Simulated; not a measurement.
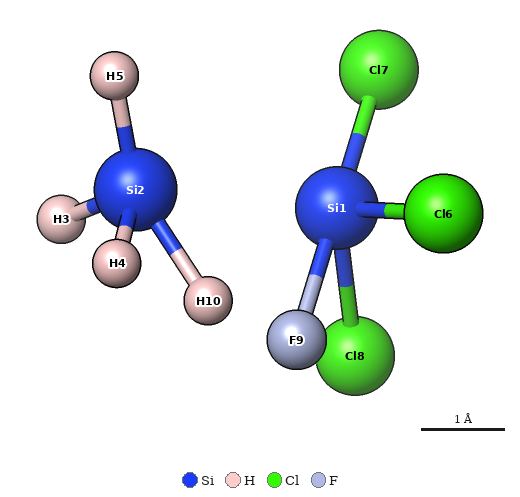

Figure 1. The structure as given in the input (ball-and-stick view, seen at a tilt; atoms are numbered from 1 in the order of the input). Bond lengths as drawn: Cl–Si 2.13 Å, F–Si 1.89 Å and H–Si 1.46 to 1.63 Å.

## Run report: Si$_{2}$H$_{4}$Cl$_{3}$F, geometry relaxation (part 1 of 2)

System: Si$_{2}$H$_{4}$Cl$_{3}$F.
Method: RKS B3LYP/6-31G*.

The input holds or restrains some coordinates. It belongs to a series of runs on one base structure; here: pulled along the bonds that form and break, towards end A. Figures and captions count atoms from 1; the log counts them from 0 in places.

### The input
```yaml
crystal:
  periodic: [false, false, false]
  atoms:
    - { symbol: Si, position_ang: [0.0, 0.0, 0.0] }
    - { symbol: Si, position_ang: [0.0, 0.0, 2.57] }
    - { symbol: H, position_ang: [-1.3148, -0.4067, 3.0574] }
    - { symbol: H, position_ang: [1.0096, -0.9353, 3.0574] }
    - { symbol: H, position_ang: [0.3052, 1.342, 3.0574] }
    - { symbol: Cl, position_ang: [2.0086, 0.0, -0.7093] }
    - { symbol: Cl, position_ang: [-1.0032, 1.7381, -0.7093] }
    - { symbol: Cl, position_ang: [-1.0032, -1.7381, -0.7093] }
    - { symbol: F, position_ang: [0.7033, -1.65, 0.596] }
    - { symbol: H, position_ang: [0.5424, -1.2726, 1.7088] }
basis:
  gaussian: { orbitals: "6-31G*" }
hamiltonian:
  xc: b3lyp
relax:
  f_tol: 0.15
  max_steps: 25
  restrain:
    - { distance: [0, 8], at: 2.79, k: 30.0 }
    - { distance: [9, 1], at: 2.66, k: 30.0 }
    - { distance: [0, 1], at: 2.22, k: 30.0 }
    - { distance: [9, 8], at: 0.92, k: 30.0 }
```

Run as:
```bash
dft run input.yaml --threads 4 --pin off --max-ram 5120MiB --backend cpu --events-out ev --progress --plain --runs-dir out
```

### Output
```
The last accepted step is kept in [file] (removed where the run ends without a failure and the disk answers)
Engine: dft, aarch64-unknown-linux-gnu
Functional definition: B3LYP
  parameter a0 = 0.2
  parameter ax = 0.72
  parameter ac = 0.81
  exchange = (1 - a0 - ax)*slater_x + ax*b88_x + a0*exact_x
  correlation = (1 - ac)*vwn_rpa_c + ac*lyp_c
1189 factors; integrals over basis functions are off by at most 6.0e-4 eV
mean field evaluation 1: about -56102.2710 eV, gradient 3.3e1 eV
mean field evaluation 2: about -56098.5754 eV, gradient 5.7e1 eV
mean field evaluation 4: about -56104.5353 eV, gradient 2.1e0 eV
mean field evaluation 8: about -56104.5751 eV, gradient 3.7e-2 eV
mean field -56104.57505576 eV, -2061.8051042524 hartree, gradient 5.7e-5 eV, S^2 0.000000; 0 other end points of the search recorded, 0 dependent functions left out
the calculation of the forces begins
reference -56104.57534767 eV, -2061.8051149799 hartree; 46, 46 occupied and 72, 72 virtual orbitals, 1189 factors
relax step   1: F+E_penalty+E_count = -56104.57505576 eV  Δ(F+E_penalty+E_count) = +0.000e0 eV  max|allowed force component| = 5.788e0 eV/Å  E_restraint = 30.97520608 eV  max|allowed force component, restraints' pulls added| = 2.892e1 eV/Å  Δτ_max = 0.0000 Å  (27 SCF iters, accepted)
  distance Si 0 - F 8 = 1.8901 Å
  distance H 9 - Si 1 = 1.6295 Å
  distance Si 0 - Si 1 = 2.5700 Å
  distance H 9 - F 8 = 1.1860 Å
these checks for a lower state are left out or cut short: starts, cluster_reference, orbital_swaps, neighbouring_geometries, increment
1189 factors; integrals over basis functions are off by at most 5.4e-4 eV
mean field evaluation 16: about -56105.2839 eV, gradient 1.3e1 eV
mean field -56106.11323987 eV, -2061.8616314758 hartree, gradient 9.0e-6 eV, S^2 0.000000; 0 other end points of the search recorded, 0 dependent functions left out
[... from here on the field's lines of each further geometry are left out, up to the last ...]
relax step   2: F+E_penalty+E_count = -56106.11323987 eV  Δ(F+E_penalty+E_count) = -1.538e0 eV  max|allowed force component| = 4.335e0 eV/Å  E_restraint = 16.03574516 eV  max|allowed force component, restraints' pulls added| = 2.009e1 eV/Å  Δτ_max = 0.1947 Å  (34 SCF iters, accepted)
relax step   3: F+E_penalty+E_count = -56106.39581234 eV  Δ(F+E_penalty+E_count) = -2.826e-1 eV  max|allowed force component| = 3.642e0 eV/Å  E_restraint = 6.24068704 eV  max|allowed force component, restraints' pulls added| = 1.312e1 eV/Å  Δτ_max = 0.1946 Å  (28 SCF iters, accepted)
relax step   4: F+E_penalty+E_count = -56106.80809295 eV  Δ(F+E_penalty+E_count) = -4.123e-1 eV  max|allowed force component| = 3.579e0 eV/Å  E_restraint = 1.54982198 eV  max|allowed force component, restraints' pulls added| = 6.470e0 eV/Å  Δτ_max = 0.1949 Å  (28 SCF iters, accepted)
relax step   5: F+E_penalty+E_count = -56107.65027927 eV  Δ(F+E_penalty+E_count) = -8.422e-1 eV  max|allowed force component| = 2.498e0 eV/Å  E_restraint = 0.18002241 eV  max|allowed force component, restraints' pulls added| = 1.956e0 eV/Å  Δτ_max = 0.1948 Å  (27 SCF iters, accepted)
relax step   6: F+E_penalty+E_count = -56108.25754292 eV  Δ(F+E_penalty+E_count) = -6.073e-1 eV  max|allowed force component| = 1.722e0 eV/Å  E_restraint = 0.05538902 eV  max|allowed force component, restraints' pulls added| = 7.105e-1 eV/Å  Δτ_max = 0.1961 Å  (27 SCF iters, accepted)
relax step   7: F+E_penalty+E_count = -56108.39286134 eV  Δ(F+E_penalty+E_count) = -1.353e-1 eV  max|allowed force component| = 1.369e0 eV/Å  E_restraint = 0.05099201 eV  max|allowed force component, restraints' pulls added| = 1.085e0 eV/Å  Δτ_max = 0.1996 Å  (27 SCF iters, accepted)
relax step   8: F+E_penalty+E_count = -56108.44773590 eV  Δ(F+E_penalty+E_count) = -5.487e-2 eV  max|allowed force component| = 1.316e0 eV/Å  E_restraint = 0.03094659 eV  max|allowed force component, restraints' pulls added| = 4.409e-1 eV/Å  Δτ_max = 0.1992 Å  (26 SCF iters, accepted)
relax step   9: F+E_penalty+E_count = -56108.43560539 eV  Δ(F+E_penalty+E_count) = +1.213e-2 eV  max|allowed force component| = 1.257e0 eV/Å  E_restraint = 0.02185493 eV  max|allowed force component, restraints' pulls added| = 7.156e-1 eV/Å  Δτ_max = 0.1277 Å  (27 SCF iters, rejected (line search))
relax step  10: F+E_penalty+E_count = -56108.46520460 eV  Δ(F+E_penalty+E_count) = -1.747e-2 eV  max|allowed force component| = 1.282e0 eV/Å  E_restraint = 0.02861993 eV  max|allowed force component, restraints' pulls added| = 3.662e-1 eV/Å  Δτ_max = 0.0623 Å  (28 SCF iters, accepted)
relax step  11: F+E_penalty+E_count = -56108.48423472 eV  Δ(F+E_penalty+E_count) = -1.903e-2 eV  max|allowed force component| = 1.234e0 eV/Å  E_restraint = 0.02730517 eV  max|allowed force component, restraints' pulls added| = 1.982e-1 eV/Å  Δτ_max = 0.0998 Å  (26 SCF iters, accepted)
relax step  12: F+E_penalty+E_count = -56108.50966743 eV  Δ(F+E_penalty+E_count) = -2.543e-2 eV  max|allowed force component| = 1.274e0 eV/Å  E_restraint = 0.02804604 eV  max|allowed force component, restraints' pulls added| = 2.762e-1 eV/Å  Δτ_max = 0.1500 Å  (27 SCF iters, accepted)
relax step  13: F+E_penalty+E_count = -56108.53058356 eV  Δ(F+E_penalty+E_count) = -2.092e-2 eV  max|allowed force component| = 1.260e0 eV/Å  E_restraint = 0.02720174 eV  max|allowed force component, restraints' pulls added| = 6.408e-2 eV/Å  Δτ_max = 0.2000 Å  (26 SCF iters, accepted)
relax step  14: F+E_penalty+E_count = -56108.48272305 eV  Δ(F+E_penalty+E_count) = +4.786e-2 eV  max|allowed force component| = 2.010e0 eV/Å  E_restraint = 0.09674234 eV  max|allowed force component, restraints' pulls added| = 3.791e0 eV/Å  Δτ_max = 0.1964 Å  (27 SCF iters, rejected (line search))
relax step  15: F+E_penalty+E_count = -56108.52984380 eV  Δ(F+E_penalty+E_count) = +7.398e-4 eV  max|allowed force component| = 1.444e0 eV/Å  E_restraint = 0.02936173 eV  max|allowed force component, restraints' pulls added| = 2.424e-1 eV/Å  Δτ_max = 0.0958 Å  (27 SCF iters, rejected (line search))
the calculation of the forces begins
reference -56108.53638738 eV, -2061.9506805044 hartree; 46, 46 occupied and 72, 72 virtual orbitals, 1189 factors
relax step  16: F+E_penalty+E_count = -56108.53610550 eV  Δ(F+E_penalty+E_count) = -5.522e-3 eV  max|allowed force component| = 1.281e0 eV/Å  E_restraint = 0.02831081 eV  max|allowed force component, restraints' pulls added| = 1.428e-1 eV/Å  Δτ_max = 0.0467 Å  (27 SCF iters, accepted)
  distance Si 0 - F 8 = 2.7990 Å
  distance H 9 - Si 1 = 2.6666 Å
  distance Si 0 - Si 1 = 2.2593 Å
  distance H 9 - F 8 = 0.9348 Å
1189 factors; integrals over basis functions are off by at most 8.7e-4 eV
mean field evaluation 128: about -56108.5110 eV, gradient 1.7e-1 eV
```

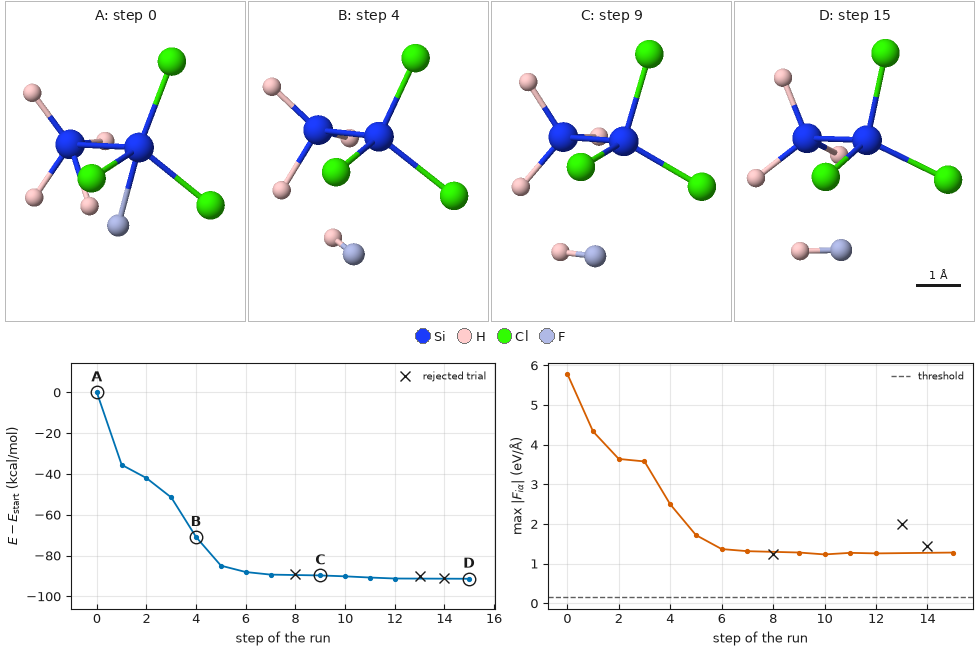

Figure 2. Frames of the restrained relaxation (ball-and-stick view, seen at a tilt) above the curves, on which the letters mark them (the first geometry is step 0 here and step 1 in the log).

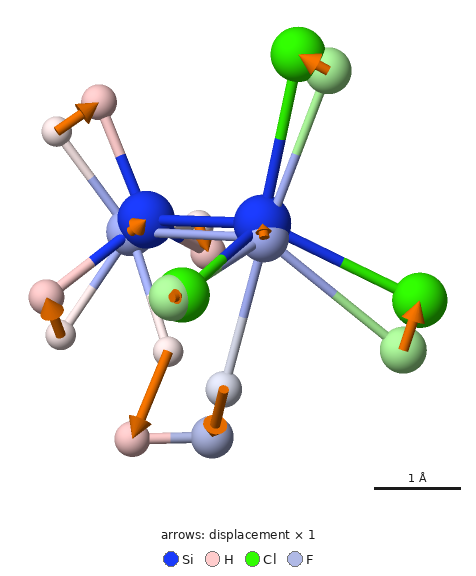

Figure 3. Start (faint) and end (solid) with the displacements as orange arrows, at true length (ball-and-stick view, seen at a tilt). The two geometries are laid on each other by the best rigid fit. The largest move after the best rigid fit is that of H10, 1.12 Å. By element the largest moves are H 1.12 Å, F 0.93 Å, Cl 0.62 Å, Si 0.28 Å. Distances before and after: Si2–H10 1.630 → 2.667 Å, Si1–F9 1.890 → 2.799 Å, Si1–Si2 2.570 → 2.259 Å, F9–H10 1.186 → 0.935 Å. Bonds break: Si1–F9 (1.89 → 2.80 Å), Si2–H10 (1.63 → 2.67 Å). Among the angles that change: Si2–Si1–Cl8 109.5° → 116.1°, Cl7–Si1–Cl8 109.5° → 105.4°, Cl6–Si1–Cl7 109.5° → 106.1°. Over 15 geometry steps the energy falls by 91.3 kcal/mol. Largest force component: 5.8 eV/Å at the start, 1.3 eV/Å at the end. The line search rejected the trial steps at points 8, 13, 14 (counted from 0) and went back. (Atoms are counted from 1 in the order of the input.)

```
mean field -56108.53610550 eV, -2061.9506701454 hartree, gradient 6.2e-6 eV, S^2 0.000000; 1 other end points of the search recorded, 0 dependent functions left out
the calculation of the forces begins
reference -56108.53638738 eV, -2061.9506805044 hartree; 46, 46 occupied and 72, 72 virtual orbitals, 1189 factors
Total energy: -56108.53638738 eV, -2061.9506805044 hartree
Atom 0 at    -0.087724     0.170110     0.085130 Å, force    -0.089878     0.293507    -1.280895 eV/Å
Atom 1 at    -0.078566     0.100858     2.343361 Å, force    -0.135094     0.168026     1.246824 eV/Å
Atom 2 at    -1.190411    -0.731169     2.861091 Å, force     0.007400     0.003418     0.000797 eV/Å
Atom 3 at     1.223359    -0.423310     2.845269 Å, force     0.014440     0.002281     0.010449 eV/Å
Atom 4 at    -0.207150     1.489267     2.863063 Å, force    -0.006394    -0.029332    -0.007701 eV/Å
Atom 5 at     1.830794     0.011009    -0.700176 Å, force     0.002212    -0.021071     0.002722 eV/Å
Atom 6 at    -0.788314     2.054435    -0.474024 Å, force     0.011731    -0.004393    -0.012357 eV/Å
Atom 7 at    -1.333370    -1.181988    -0.861353 Å, force     0.006140     0.009622     0.003370 eV/Å
Atom 8 at     0.576974    -2.308763     1.202051 Å, force    -0.137697    -0.315128    -0.041161 eV/Å
Atom 9 at     1.302309    -2.103049     1.754687 Å, force     0.327139    -0.106930     0.077952 eV/Å
Dipole moment:     0.266006    -0.192831     0.661176 e Å
```

### Trajectory as extended XYZ (Å, eV, eV/Å), 16 frames, from step=1 to step=16
```
10
Properties=species:S:1:pos:R:3:forces:R:3 step=1 energy=-56104.57506
Si    0.0000    0.0000    0.0000    0.2502  -0.8470   0.0704
Si    0.0000    0.0000    2.5700   -2.0131   3.0733  -0.3408
H    -1.3148   -0.4067    3.0574   -0.3064  -0.2627   0.2280
H     1.0096   -0.9353    3.0574    0.5223  -0.7160   0.2066
H     0.3052    1.3420    3.0574    0.3761   0.2888   0.2425
Cl    2.0086    0.0000   -0.7093   -0.3290   1.4439  -0.5145
Cl   -1.0032    1.7381   -0.7093    0.4093  -0.6439   0.2763
Cl   -1.0032   -1.7381   -0.7093   -3.5613   1.1530  -2.7519
F     0.7033   -1.6500    0.5960    2.9558  -1.2491   5.7879
H     0.5424   -1.2726    1.7088    1.6962  -2.2401  -3.2046
10
Properties=species:S:1:pos:R:3:forces:R:3 step=2 energy=-56106.11324
Si   -0.0366    0.0815    0.0440    0.6674  -1.7496  -0.2055
Si   -0.0578    0.1241    2.5703   -0.1278  -1.3709  -1.3843
H    -1.3214   -0.4065    3.0608   -0.5244  -0.0073   0.1890
H     0.9969   -0.9239    3.0506   -0.5938   0.6090  -0.4350
H     0.3111    1.3644    3.0669    0.5418   1.9310   0.8739
Cl    1.9976    0.0139   -0.7103   -0.9208   1.1537  -0.0725
Cl   -1.0051    1.7424   -0.7096    0.0141   0.0669  -0.0294
Cl   -1.0237   -1.7176   -0.7245   -2.0101   1.7798  -1.4106
F     0.7730   -1.7777    0.6626    1.6744  -0.5509   4.3354
H     0.6141   -1.4232    1.6084    1.2791  -1.8617  -1.8611
```

Time and hardware: the B3LYP/6-31G* relaxation behind this (10 atoms in its input) took 48 s on 4 threads of Arm Neoverse V1, with a peak memory of 0.33 GiB. The host was shared with other jobs. The program was a development build.
